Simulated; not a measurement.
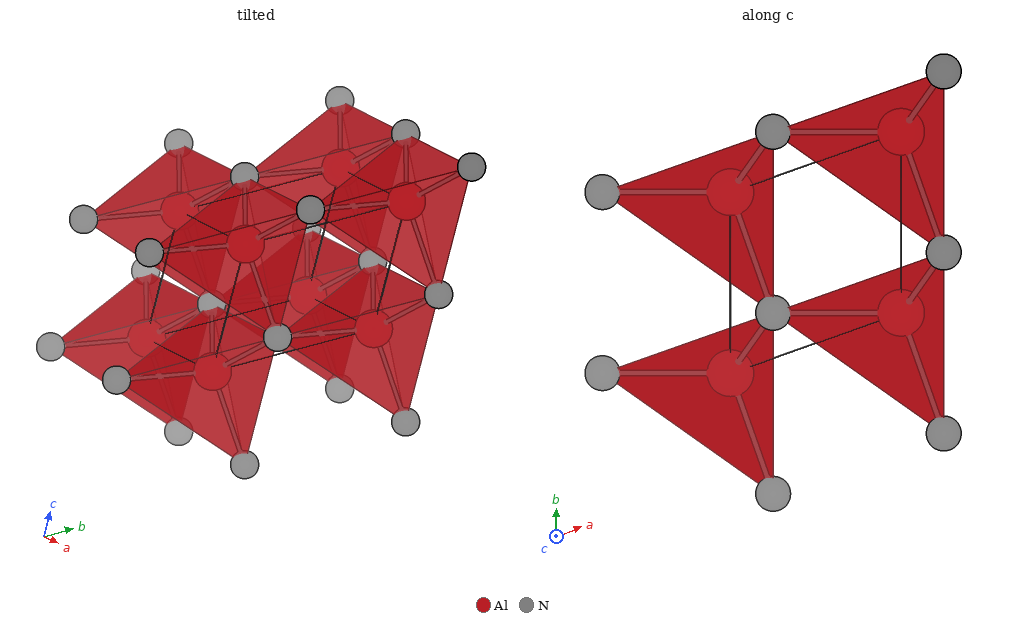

The figure gives a polyhedral picture of the atoms, viewed slightly off an axis and along the c axis. The simulation cell is outlined; an atom on or near a face, edge or corner is repeated at each equivalent position. Some neighbours outside the box are added.

The run was set up as follows:
```yaml
crystal:
  lattice:
    - [0.0, 2.1193301201, 2.1193301201]
    - [2.1193301201, 0.0, 2.1193301201]
    - [2.1193301201, 2.1193301201, 0.0]
  atoms:
    - { symbol: Al, position: [0.0, 0.0, 0.0] }
    - { symbol: "N", position: [0.25, 0.25, 0.25] }
kpoints:
  mp_grid: { grid: [8, 8, 8] }
hamiltonian:
  xc: r2scan
scf:
  occupations: { method: fixed }
dielectric: {}
```
Run as:
```sh
dft run input.yaml --threads 2 --pin off --max-ram 20275MiB --backend cpu --events-out ev --progress --plain --runs-dir out
```

Method used: unnamed code, DFT, r2SCAN, plane waves, PAW. It ran with a kinetic-energy cutoff of 500 eV, 8×8×8 k-mesh, no spin polarisation.

Question: Is it conducting or gapped at this level?

Answer: An insulator at this level, with a gap of 4.01 eV, indirect; the smallest direct gap is 5.72 eV.

Question: State the electronic part of the dielectric constant.

Answer: ε∞ averages 4.1.

Its origin is a structure type filled with these elements by a generator (whether the compound takes this form wasn't checked). The cell was then strained or its atoms displaced on purpose. It was run through an electronic-structure code as a DFT input.

The run behind this (2 atoms in its input) needed 11 s of wall time on 2 threads of AMD EPYC 7R13 (Zen 3), with a peak memory of 0.74 GiB. The host was shared, and the program was a development build.
